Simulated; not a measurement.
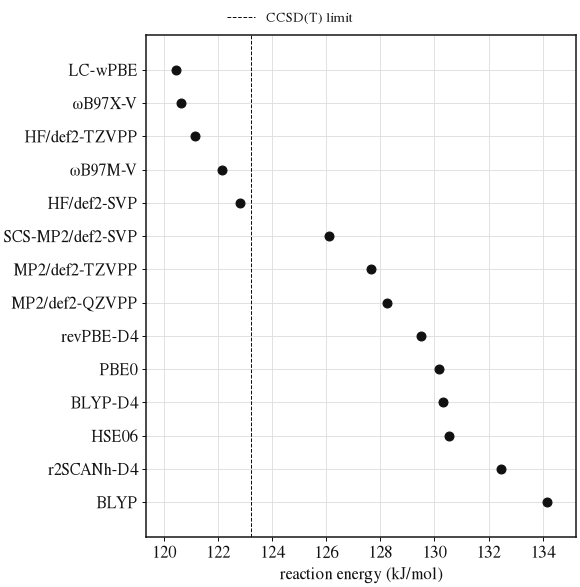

Electronic reaction energy of CH₆OSSi₂ (CS[Si]O[SiH3]) [singlet] + C₂H₆ (CC) → C₂H₈OSi₂ (CC[Si]O[SiH3]) [singlet] + CH₄S (CS) (SMILES in brackets) at several levels (functionals in def2-TZVPP unless a basis is named), isolated molecules at PBE0-D4 triple-zeta geometries, minima by their frequencies, no zero-point or thermal terms. The line is frozen-core CCSD(T) at the basis limit (MP2 extrapolated from triple and quadruple zeta, plus CCSD(T) less MP2 in a smaller set). No dispersion term is added to LC-wPBE, PBE0, HSE06 and BLYP. The distance of HF/def2-SVP, SCS-MP2/def2-SVP, MP2/def2-TZVPP and MP2/def2-QZVPP to the limit includes basis error.

> What do zero-point energy and temperature add?

Zero-point change −8.9 kJ/mol; at 298.15 K and 1 bar the CCSD(T) limit plus thermal terms gives an enthalpy of reaction of 114.2 and a free energy of 110.6 kJ/mol (harmonic PBE0-D4 modes, ideal gas).

> Which level comes closest to the line (CCSD(T) limit), and which misses most?

Closest HF/def2-SVP (122.8 kJ/mol), against 123.2 kJ/mol; farthest BLYP (134.1 kJ/mol).

Caveats: one conformer of each flexible molecule.
